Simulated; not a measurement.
**MoSi2P4 monolayer in a perpendicular field**

What dipole does a perpendicular field induce in the MoSi2P4 monolayer, and does the gap follow? A positive field points along +c.

Program: an electronic-structure code. Level of theory: plane-wave DFT, PBE-D3(BJ), built-in PAW. Results are calculated unless marked as measured.

## (1) Starting point

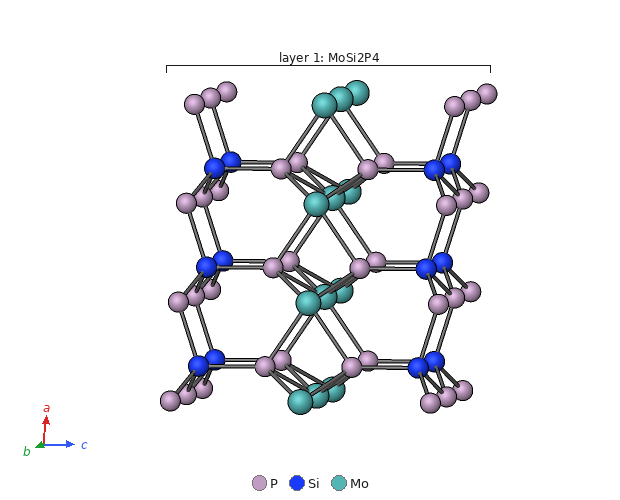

The cell as given, from the side, with the c axis across the page (phosphorus pink, silicon blue, molybdenum teal). 3×2×1 cells are drawn. Bonds to atoms that aren't drawn are left out. Some periodic images of atoms are drawn too.

The cell holds 7 atoms: 4 P, 2 Si and 1 Mo. Its edges and angles: a = 3.480 Å, b = 3.480 Å, c = 47.564 Å, α = 90.0°, β = 90.0°, γ = 120.0°. Vacuum lies along c.

## (2) Relaxation

The starting cell is a guess, so the in-plane lattice and the atoms are relaxed first, with the slab cut off from its images along the normal.

input.yaml reads:

```yaml
crystal:
  lattice:
    - [3.48, 0.0, 0.0]
    - [-1.74, 3.0137684052, 0.0]
    - [0.0, 0.0, 47.5637228417]
  atoms:
    - { symbol: P, position: [0.0, 0.0, 0.4131299828] }
    - { symbol: Si, position: [0.3333333333, 0.6666666667, 0.4266789168] }
    - { symbol: P, position: [0.3333333333, 0.6666666667, 0.4710404569] }
    - { symbol: Mo, position: [0.0, 0.0, 0.5] }
    - { symbol: P, position: [0.3333333333, 0.6666666667, 0.5289595431] }
    - { symbol: Si, position: [0.3333333333, 0.6666666667, 0.5733210832] }
    - { symbol: P, position: [0.0, 0.0, 0.5868700172] }
  periodic: [true, true, false]
kpoints:
  mp_grid: { grid: [12, 12, 1] }
hamiltonian:
  xc: pbe
  dispersion: d3bj
scf:
  occupations: { method: fermi_dirac, width: 0.05 }
  convergence: { dr2_threshold: 1.0e-09 }
relax:
  f_tol: 0.004
  max_steps: 90
  cell: {}
output:
  write_potential: true
  write_density: true
  volumetric_format: npy
```

Started as:

```bash
dft run input.yaml --threads 2 --pin off --max-ram 3072MiB --backend cpu --events-out ev --progress --plain --runs-dir out
```

Numbers of over 12 decimals in the logs are rounded to 6 here.

The log of the run:

```text
Warning: relax.cell: scf.convergence.dr2_threshold = 1e-9 eV is looser than the 2.09855049712e-10 eV advised for a relaxation that steers and ends on the stress (1e-10 eV for each atom of the cell: 7, times the square of relax.cell.stress_2d_tol = 0.05 N/m over 18.3 Å (the atoms' height at the walk's start and 5 Å past either face), 2.738e-2 GPa, over a crystal's default 0.05). What an SCF threshold leaves in a stress goes as its square root, and in the free energy as the threshold itself, and one threshold admits the most on a small cell: [figures from the program's tests cut] Set scf.convergence.dr2_threshold to 2.09855049712e-10 eV or tighter. [rest of the remark cut]
Engine: dft, x86_64-unknown-linux-gnu
Pseudopotentials: kind: paw
Pseudopotential: P, paw, valence charge 5, recommended cutoff 420 eV (normal), P.paw
Pseudopotential: Si, paw, valence charge 4, recommended cutoff 420 eV (normal), Si.paw
Pseudopotential: Mo, paw, valence charge 14, recommended cutoff 420 eV (normal), Mo.paw
Functional definition: PBE
  parameter kappa = 0.804
  parameter beta = 0.066725
  exchange = pbe_x(kappa = kappa, mu = beta*pi^2/3)
  correlation = pbe_c(beta = beta)
Crystal: 7 atoms, lattice volume = 498.844 Å³
Basis set: ecut = 420 eV, 9681 PW (Γ), exchange–correlation on 48×48×640 points (8 copies of the dense FFT grid, shifted against one another)
Bands: 28, of which v1, the nominal top of the filled ones, is band 21 counted from 1 (20 counted from 0)
Symmetry: 12 space group operations
Space group: P-6m2 (ITA 187), of the structure as read, at distance tolerance 7.9e-5 Å
k-points: 19 of 144 (time reversal used)
Non-local potential: P, projectors of the file, l = 0: 2, l = 1: 2, l = 2: 2
Non-local potential: Si, projectors of the file, l = 0: 2, l = 1: 2, l = 2: 2
Non-local potential: Mo, projectors of the file, l = 0: 3, l = 1: 2, l = 2: 2, l = 3: 1
PAW form: soft (Blöchl's): semilocal exchange-correlation on the pseudo side does not see the compensation charge
PAW one-centre angular grid: P, 110 points (default); XC on 64 Gauss nodes
PAW one-centre angular grid: Si, 110 points (default); XC on 64 Gauss nodes
PAW one-centre angular grid: Mo, 590 points (default); XC on 64 Gauss nodes
Initial density: superposition of atomic densities (neutral atoms: chi_scale 0, normalization atom), corrected by the library's trained network
Initial wavefunctions: pseudopotential atomic-orbital guess
Functional: x = pbe(κ = 0.804, μ = 0.219515), c = pbe(β = 0.066725)
SCF iter   1: F=—  HF=-9253.391786 eV  |F-HF|=—  |Δ(HF+E_count)|=         —  Δρ=4.18e-3  dr2=7.68e-1  ethr=1.77e-3  ⟨swp⟩=17.1  Hψ=5232  notcnv=0
preconditioner: auto → Resta (q_TF=auto, 1.806 Å⁻¹)  ε∞=2.4  [insulator: Δε(μ)=0.443 eV  Ē_g=8.229 eV  σ=0.050 eV  W_gap=0.97  n_scr=26 (ndim 8)  ℏωp=9.7 eV  f_vac=0.736  D(μ)=0.03/eV (n_scr^D=0)  ε∞_Penn≈2.4  vacuum switching on, ρ_ref=4.9e-3 e/Å³]
SCF iter   2: F=—  HF=-9253.444259 eV  |F-HF|=—  |Δ(HF+E_count)|=   5.25e-2  Δρ=7.60e-3  dr2=1.91e0  ethr=1.77e-3  ⟨swp⟩=4.5  Hψ=1077  notcnv=0  defer=25  recentre
preconditioner: auto → LDOS  [metal: Δε(μ)=0.023 eV  Ē_g=8.286 eV  σ=0.050 eV  W_gap=0.11  n_scr=26 (ndim 8)  ℏωp=9.7 eV  f_vac=0.736  D(μ)=2.32/eV (n_scr^D=12)  β→1.0]
SCF iter   3: F=—  HF=-9253.315408 eV  |F-HF|=—  |Δ(HF+E_count)|=   1.29e-1  Δρ=1.71e-3  dr2=1.13e-1  ethr=1.77e-3  ⟨swp⟩=3.7  Hψ=972  notcnv=0  defer=23
SCF iter   4: F=—  HF=-9253.304211 eV  |F-HF|=—  |Δ(HF+E_count)|=   1.12e-2  Δρ=4.90e-4  dr2=6.09e-3  ethr=2.68e-4  ⟨swp⟩=3.5  Hψ=880  notcnv=0  defer=29
SCF iter   5: F=—  HF=-9253.304632 eV  |F-HF|=—  |Δ(HF+E_count)|=   4.21e-4  Δρ=2.39e-4  dr2=4.16e-4  ethr=1.45e-5  ⟨swp⟩=3.4  Hψ=1170  notcnv=0  defer=28
SCF iter   6: F=—  HF=-9253.304617 eV  |F-HF|=—  |Δ(HF+E_count)|=   1.55e-5  Δρ=1.24e-4  dr2=2.03e-4  ethr=9.91e-7  ⟨swp⟩=2.9  Hψ=1113  notcnv=0  defer=28
SCF iter   7: F=—  HF=-9253.304600 eV  |F-HF|=—  |Δ(HF+E_count)|=   1.69e-5  Δρ=4.78e-5  dr2=1.97e-5  ethr=4.84e-7  ⟨swp⟩=2.6  Hψ=817  notcnv=0  defer=28
SCF iter   8: F=—  HF=-9253.304516 eV  |F-HF|=—  |Δ(HF+E_count)|=   8.37e-5  Δρ=2.81e-5  dr2=6.77e-6  ethr=4.69e-8  ⟨swp⟩=3.2  Hψ=1090  notcnv=0  defer=28
SCF iter   9: F=—  HF=-9253.304515 eV  |F-HF|=—  |Δ(HF+E_count)|=   9.12e-7  Δρ=6.30e-6  dr2=1.63e-6  ethr=1.61e-8  ⟨swp⟩=3.2  Hψ=1080  notcnv=0  defer=28
SCF iter  10: F=—  HF=-9253.304582 eV  |F-HF|=—  |Δ(HF+E_count)|=   6.67e-5  Δρ=4.76e-6  dr2=1.33e-7  ethr=3.88e-9  ⟨swp⟩=2.7  Hψ=885  notcnv=0  defer=28
SCF iter  11: F=—  HF=-9253.304582 eV  |F-HF|=—  |Δ(HF+E_count)|=   6.06e-8  Δρ=6.24e-7  dr2=4.27e-9  ethr=3.17e-10  ⟨swp⟩=3.4  Hψ=1188  notcnv=0  defer=28
SCF iter  12: F=-9253.304582 eV  HF=-9253.304582 eV  |F-HF|=3.35e-10  |Δ(HF+E_count)|=   7.36e-9  Δρ=3.08e-7  dr2=9.51e-10  ethr=2.38e-12  ⟨swp⟩=13.5  Hψ=4874  notcnv=0
SCF 1 converged in 12 iterations: F = -9253.304582 eV  dr2 = 9.51e-10
  greatest PAW one-centre occupation: 0.998 electrons in one spin orbital (limit 2), on the Mo atom at site 3 (counted from 0), in its partial waves of l = 0
relax step   1: F+E_penalty+E_count = -9253.30458201 eV  Δ(F+E_penalty+E_count) = +0.000e0 eV  max|allowed force component| = 3.492e0 eV/Å  Δτ_max = 0.0000 Å  P = +9.159 N/m  Ω = 498.844 Å³  fix = [c, alpha, beta]  reactions: c +0.000 N/m  (12 SCF iters, accepted)
Crystal: 7 atoms, lattice volume = 499.793 Å³
Basis set: ecut = 420 eV, 9717 PW (Γ), exchange–correlation on 48×48×640 points (8 copies of the dense FFT grid, shifted against one another)
Initial density: handed on by an earlier stage of this run
Initial wavefunctions: those handed on with the density
iter 1 solved again at ethr=5.22e-4 eV; its pass at ethr=3.10e-3 eV (dr2=2.19e-1 eV) is discarded
SCF iter   1: F=—  HF=-9254.506385 eV  |F-HF|=—  |Δ(HF+E_count)|=         —  Δρ=4.49e-3  dr2=2.07e-1  ethr=5.22e-4  ⟨swp⟩=2.1  Hψ=5017  notcnv=0
preconditioner: auto → Resta (q_TF=auto, 1.806 Å⁻¹)  ε∞=2.4  [insulator: Δε(μ)=0.386 eV  Ē_g=8.163 eV  σ=0.050 eV  W_gap=0.96  n_scr=26 (ndim 8)  ℏωp=9.7 eV  f_vac=0.728  D(μ)=0.04/eV (n_scr^D=0)  ε∞_Penn≈2.4  vacuum switching on, ρ_ref=4.8e-3 e/Å³]
SCF iter   2: F=—  HF=-9254.475802 eV  |F-HF|=—  |Δ(HF+E_count)|=   3.06e-2  Δρ=2.15e-3  dr2=4.81e-2  ethr=4.93e-4  ⟨swp⟩=4.4  Hψ=1063  notcnv=0
SCF iter   3: F=—  HF=-9254.470650 eV  |F-HF|=—  |Δ(HF+E_count)|=   5.15e-3  Δρ=1.26e-3  dr2=1.27e-2  ethr=1.15e-4  ⟨swp⟩=4.0  Hψ=1111  notcnv=0  defer=8
SCF iter   4: F=—  HF=-9254.471538 eV  |F-HF|=—  |Δ(HF+E_count)|=   8.88e-4  Δρ=1.12e-3  dr2=1.51e-2  ethr=3.04e-5  ⟨swp⟩=3.6  Hψ=1170  notcnv=0  defer=11
[...]
SCF iter   6: F=—  HF=-9254.937775 eV  |F-HF|=—  |Δ(HF+E_count)|=   1.52e-5  Δρ=1.70e-4  dr2=2.56e-4  ethr=1.51e-6  ⟨swp⟩=3.0  Hψ=1026  notcnv=0  defer=27
SCF iter   7: F=—  HF=-9254.937726 eV  |F-HF|=—  |Δ(HF+E_count)|=   4.93e-5  Δρ=4.80e-5  dr2=2.22e-5  ethr=6.10e-7  ⟨swp⟩=2.7  Hψ=877  notcnv=0  defer=27
SCF iter   8: F=—  HF=-9254.937708 eV  |F-HF|=—  |Δ(HF+E_count)|=   1.80e-5  Δρ=1.19e-5  dr2=1.13e-6  ethr=5.28e-8  ⟨swp⟩=3.2  Hψ=1161  notcnv=0  defer=27
SCF iter   9: F=—  HF=-9254.937768 eV  |F-HF|=—  |Δ(HF+E_count)|=   6.03e-5  Δρ=2.61e-6  dr2=4.16e-8  ethr=2.69e-9  ⟨swp⟩=3.4  Hψ=1189  notcnv=0  defer=27
SCF iter  10: F=—  HF=-9254.937768 eV  |F-HF|=—  |Δ(HF+E_count)|=   1.03e-8  Δρ=5.16e-7  dr2=1.93e-9  ethr=9.92e-11  ⟨swp⟩=3.3  Hψ=1243  notcnv=0  defer=27
SCF iter  11: F=-9254.937768 eV  HF=-9254.937768 eV  |F-HF|=2.91e-11  |Δ(HF+E_count)|=  2.76e-10  Δρ=1.29e-7  dr2=1.29e-10  ethr=2.38e-12  ⟨swp⟩=12.8  Hψ=4556  notcnv=0
SCF 3 converged in 11 iterations: F = -9254.937768 eV  dr2 = 1.29e-10
relax step   3: F+E_penalty+E_count = -9254.93776819 eV  Δ(F+E_penalty+E_count) = -4.682e-1 eV  max|allowed force component| = 6.954e-1 eV/Å  Δτ_max = 0.1946 Å  P = -1.453 N/m  Ω = 494.483 Å³  energy of the carried Pulay correction = +1.833e-4 eV  fix = [c, alpha, beta]  reactions: c -0.000 N/m  (11 SCF iters, accepted)
[...]
relax step   4: F+E_penalty+E_count = -9255.11626573 eV  Δ(F+E_penalty+E_count) = -1.785e-1 eV  max|allowed force component| = 1.502e-1 eV/Å  Δτ_max = 0.1948 Å  P = -0.271 N/m  Ω = 480.437 Å³  energy of the carried Pulay correction = +7.847e-4 eV  fix = [c, alpha, beta]  reactions: c -0.000 N/m  (12 SCF iters, accepted)
[...]
relax step   5: F+E_penalty+E_count = -9255.11714917 eV  Δ(F+E_penalty+E_count) = -8.834e-4 eV  max|allowed force component| = 3.804e-2 eV/Å  Δτ_max = 0.0051 Å  P = +0.009 N/m  Ω = 480.245 Å³  energy of the carried Pulay correction = +7.930e-4 eV  fix = [c, alpha, beta]  reactions: c +0.000 N/m  (10 SCF iters, accepted)
[...]
relax step   6: F+E_penalty+E_count = -9255.11718435 eV  Δ(F+E_penalty+E_count) = -3.518e-5 eV  max|allowed force component| = 1.251e-2 eV/Å  Δτ_max = 0.0013 Å  P = -0.076 N/m  Ω = 480.628 Å³  energy of the carried Pulay correction = +7.764e-4 eV  fix = [c, alpha, beta]  reactions: c -0.000 N/m  (7 SCF iters, accepted)
[...]
relax step   7: F+E_penalty+E_count = -9255.11720500 eV  Δ(F+E_penalty+E_count) = -2.065e-5 eV  max|allowed force component| = 3.663e-3 eV/Å  Δτ_max = 0.0007 Å  P = -0.016 N/m  Ω = 480.462 Å³  energy of the carried Pulay correction = +7.836e-4 eV  fix = [c, alpha, beta]  reactions: c -0.000 N/m  (7 SCF iters, accepted)
Initial wavefunctions: pseudopotential atomic-orbital guess (no wavefunctions were taken with the density)
iter 1 solved again at ethr=1.35e-7 eV; its pass at ethr=3.10e-3 eV (dr2=5.68e-5 eV) is discarded
SCF iter   1: F=—  HF=-9255.116736 eV  |F-HF|=—  |Δ(HF+E_count)|=         —  Δρ=2.00e-5  dr2=2.54e-7  ethr=1.35e-7  ⟨swp⟩=6.8  Hψ=7847  notcnv=0
preconditioner: auto → Resta (q_TF=auto, 1.818 Å⁻¹)  ε∞=2.5  [insulator: Δε(μ)=0.989 eV  Ē_g=8.011 eV  σ=0.050 eV  W_gap=1.00  n_scr=26 (ndim 8)  ℏωp=9.9 eV  f_vac=0.715  D(μ)=0.00/eV (n_scr^D=0)  ε∞_Penn≈2.5  vacuum switching on, ρ_ref=4.7e-3 e/Å³]
SCF iter   2: F=—  HF=-9255.116625 eV  |F-HF|=—  |Δ(HF+E_count)|=   1.11e-4  Δρ=1.01e-5  dr2=8.37e-8  ethr=6.05e-10  ⟨swp⟩=3.4  Hψ=1361  notcnv=0
SCF iter   3: F=—  HF=-9255.116626 eV  |F-HF|=—  |Δ(HF+E_count)|=   2.03e-7  Δρ=4.01e-6  dr2=1.57e-7  ethr=1.99e-10  ⟨swp⟩=3.4  Hψ=1108  notcnv=0
SCF iter   4: F=—  HF=-9255.116626 eV  |F-HF|=—  |Δ(HF+E_count)|=   8.35e-9  Δρ=1.11e-6  dr2=1.36e-8  ethr=1.99e-10  ⟨swp⟩=2.4  Hψ=808  notcnv=0
SCF iter   5: F=-9255.116626 eV  HF=-9255.116626 eV  |F-HF|=9.46e-11  |Δ(HF+E_count)|=  5.82e-10  Δρ=4.63e-7  dr2=6.02e-10  ethr=2.38e-12  ⟨swp⟩=15.2  Hψ=5326  notcnv=0
SCF 8 converged in 5 iterations: F = -9255.116626 eV  dr2 = 6.02e-10
relax step   8: F+E_penalty+E_count = -9255.11662557 eV  Δ(F+E_penalty+E_count) = +5.794e-4 eV  max|allowed force component| = 3.612e-3 eV/Å  Δτ_max = 0.0000 Å  P = -0.028 N/m  Ω = 480.462 Å³  fix = [c, alpha, beta]  reactions: c -0.000 N/m  stress off target by 2.85e-2 N/m on what of the cell is left free  SCF on the basis re-selected at this cell (its energy is not comparable with the rows above)  (5 SCF iters)
basis re-selected at this cell: Δ(F+E_penalty+E_count) = +5.794e-4 eV, ΔP = -0.013 N/m vs the last step (what re-selecting the basis moved, of the pressure what is left beyond the Pulay correction that the steps carried, after the strain that the cell walked since its last selection, with what the two solves' SCF thresholds leave and, on support functions, any second-order correction that the steps lacked; it is no m [...]
SCF converged after 5 iterations
Free energy (F): -9255.116626 eV
Harris-Foulkes:  -9255.116626 eV  (|F-HF|=9.46e-11)
Internal energy: -9255.116624 eV  (E = F + TS)
E sigma→0 (E₀):  -9255.116625 eV
Entropy (-TS):   -0.000002 eV (-0.000 meV/atom)
Fermi energy:    -4.931154 eV
--- Per-component energies (eV) ---
  E_band       = -730.980058
  E_kinetic    = 810.136342
  E_local      = -136555.812215  (includes V_loc(G=0)·N_el)
  E_nonlocal   = 330.214841
  E_hartree    = 67716.490591
  E_xc         = -542.749264
  E_vxc        = -569.357761  (∫ρ·V_xc dr)
  E_paw        = -6504.448950  (= ΣΔE_a)
  E_vpaw       = -179.140379  (= ΣTr[D̂ρ^β])
  E_aug_tail   = 0.000077  (compensation charges beyond the density's cutoff)
  E_ewald      = 65493.583208
  E_disp       = -2.531253  (pairwise vdW)
  E_smearing   = -0.000002  (= −TS)
  E_closure    = 0.000000  (closes the sum)
  Σ components = -9255.116626   (vs F -9255.116626, Δ=0.00e0)
--- Forces (eV/Å), atoms counted from 1 ---
  atom   1  P      0.00000000    -0.00000000     0.00331718
  atom   2  Si    -0.00000000     0.00000000    -0.00361179
  atom   3  P     -0.00000000    -0.00000000    -0.00302820
  atom   4  Mo     0.00000000    -0.00000000     0.00000000
  atom   5  P     -0.00000000    -0.00000000     0.00302820
  atom   6  Si     0.00000000     0.00000000     0.00361179
  atom   7  P      0.00000000    -0.00000000    -0.00331718
  max |Σ_I F_I| component: 4.26e-16 eV/Å
--- 2D stress c σ (N/m, compression-positive) ---
       -0.028495       0.000000       0.000000
        0.000000      -0.028495       0.000000
        0.000000       0.000000       0.000000
  P = ½ c Tr σ = -0.0285 N/m
--- Band table (eV; the first three rows and the last of 19) ---
  k-point 0: bands = [... 17 lower, -6.0487, -5.9897, -5.9897, -5.6534, -2.6181, -2.6181, -2.3088, -2.3088, ... 3 higher]
  k-point 1: bands = [... 17 lower, -6.2556, -6.2256, -6.1828, -5.6440, -2.8500, -2.6386, -2.4314, -2.2817, ... 3 higher]
  k-point 2: bands = [... 17 lower, -6.7004, -6.6036, -6.3272, -5.8117, -3.2120, -3.1778, -2.4671, -2.0555, ... 3 higher]
  k-point 18: bands = [... 17 lower, -8.1141, -6.8919, -6.2076, -5.4262, -4.4375, -3.8803, -3.7547, -2.8427, ... 3 higher]
  the weakly bound empty levels are not read free of the cell's end (no_gap_told)
--- Relaxed structure (7 steps of the walk, 7 accepted, 1 SCFs on fresh bases) ---
  F+E_penalty+E_count = -9255.11662557 eV   max|allowed force component| = 3.612e-3 eV/Å   (the final SCF, on the basis selected at the relaxed cell)
  cell:  # Å, volume = 480.4624 Å³
    - [3.415281, 0.0, 0.0]
    - [-1.707641, 2.957720, 0.0]
    - [0.0, 0.0, 47.5637228417]
  atoms:
    - { symbol: P, position: [1.0573552618554981e-17, -5.135725556199064e-17, 0.400911] }
    - { symbol: Si, position: [0.333333, 0.666667, 0.422874] }
    - { symbol: P, position: [0.333333, 0.666667, 0.469890] }
    - { symbol: Mo, position: [1.0573552618555e-17, -5.135725556199064e-17, 0.5] }
    - { symbol: P, position: [0.333333, 0.666667, 0.530110] }
    - { symbol: Si, position: [0.333333, 0.666667, 0.577126] }
    - { symbol: P, position: [1.0573552618554981e-17, -5.135725556199064e-17, 0.599089] }
```

The job ended after 70 s (2 threads of Intel Xeon Platinum 8559C (Emerald Rapids), shared host; peak memory 0.8 GiB).

Step by step:

| step | energy less that of the first step (eV) | largest force component (eV/Å) | volume (Å³) |
| --- | --- | --- | --- |
| 1 | 0.0000 | 3.4917 | 498.84 |
| 2 | -1.1650 | 1.9724 | 499.79 |
| 3 | -1.6332 | 0.6954 | 494.48 |
| 4 | -1.8117 | 0.1502 | 480.44 |
| 5 | -1.8126 | 0.0380 | 480.24 |
| 6 | -1.8126 | 0.0125 | 480.63 |
| 7 | -1.8126 | 0.0037 | 480.46 |
| 8* | -1.8120 | 0.0036 | 480.46 |

Relaxation steps marked * repeat the geometry before them on a plane-wave basis chosen anew for their cell, so energy and pressure can jump there.

Forces are held to the 12 operations that the run works with; a distortion that breaks them can't arise in this run.

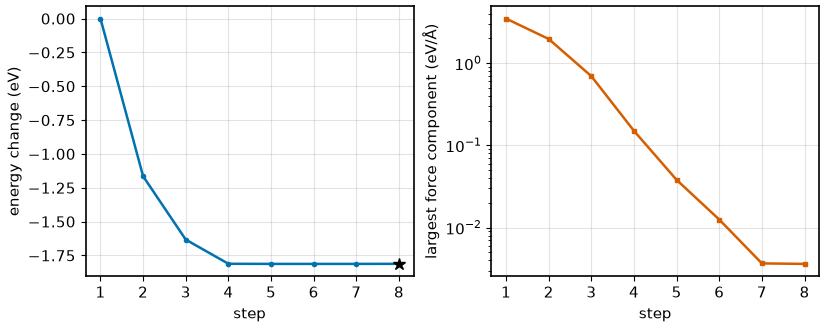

Energy and largest force along the relaxation. Stars mark steps on a basis chosen anew.

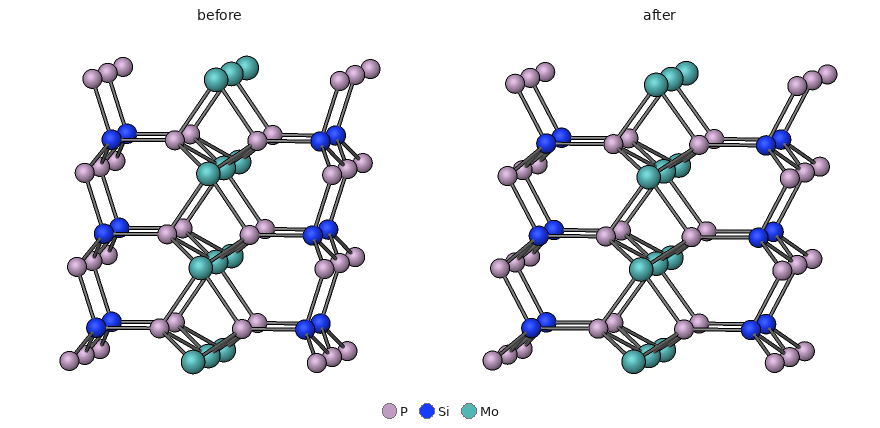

The structure before and after the relaxation, drawn at the same scale. Bonds to atoms that aren't drawn are left out.

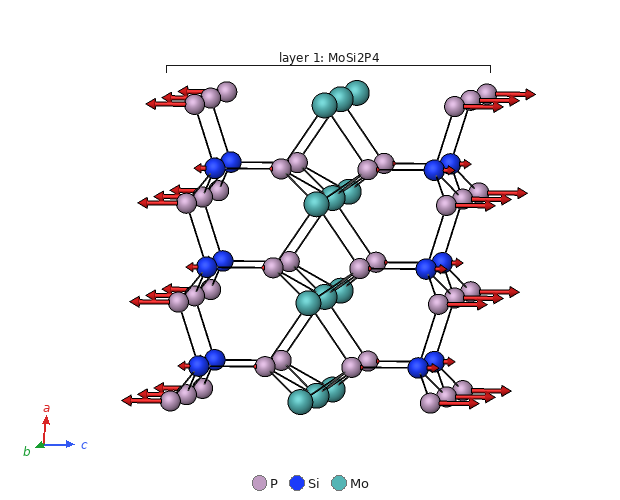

Displacements in the relaxation, exaggerated, measured against the changing cell; the longest in the cell stands for 0.58 Å. Bonds to atoms that aren't drawn are left out. 3×2×1 cells are drawn. Some periodic images of atoms are drawn too.

| cell as run | before | after | change |
| --- | --- | --- | --- |
| a (Å) | 3.480 | 3.415 | -1.9 % |
| b (Å) | 3.480 | 3.415 | -1.9 % |

The atoms that moved most (Å, along periodic axes as changes of fractional coordinates times the final cell, across vacuum about the mean position):

| atom | dx | dy | dz | length |
| --- | --- | --- | --- | --- |
| P7 | 0.000 | 0.000 | 0.581 | 0.581 |
| P1 | 0.000 | 0.000 | -0.581 | 0.581 |
| Si6 | 0.000 | 0.000 | 0.181 | 0.181 |
| Si2 | 0.000 | 0.000 | -0.181 | 0.181 |
| P5 | 0.000 | 0.000 | 0.055 | 0.055 |
| P3 | 0.000 | 0.000 | -0.055 | 0.055 |

Final coordinates:

```cif
data_structure
_symmetry_space_group_name_H-M 'P 1'
_symmetry_Int_Tables_number 1
_cell_length_a 3.4153
_cell_length_b 3.4153
_cell_length_c 47.5637
_cell_angle_alpha 90.000
_cell_angle_beta 90.000
_cell_angle_gamma 120.000
_cell_volume 480.46
loop_
_atom_site_label
_atom_site_type_symbol
_atom_site_fract_x
_atom_site_fract_y
_atom_site_fract_z
_atom_site_occupancy
P1 P 0.00000 0.00000 0.40091 1
Si2 Si 0.33333 0.66667 0.42287 1
P3 P 0.33333 0.66667 0.46989 1
Mo4 Mo 0.00000 0.00000 0.50000 1
P5 P 0.33333 0.66667 0.53011 1
Si6 Si 0.33333 0.66667 0.57713 1
P7 P 0.00000 0.00000 0.59909 1
```

The lattice constant a goes from 3.480 to 3.415 Å.

(Part 1 of 2 ends here.)

[Logs are printed without paths, hosts, clocks, repeated set-up lines and the standing remarks that a program may print on its own settings, such as how far it seeks lower states.]

[Hosts, paths, dates, database ids (printed as entryN), source tags and the programs' standing remarks are cut or masked in the printed files.]

[Maps of the electrostatic potential energy from the program leave out the sawtooth potential of an applied field or a dipole correction, so their vacuum need not be flat; planar profiles and work functions include it.]
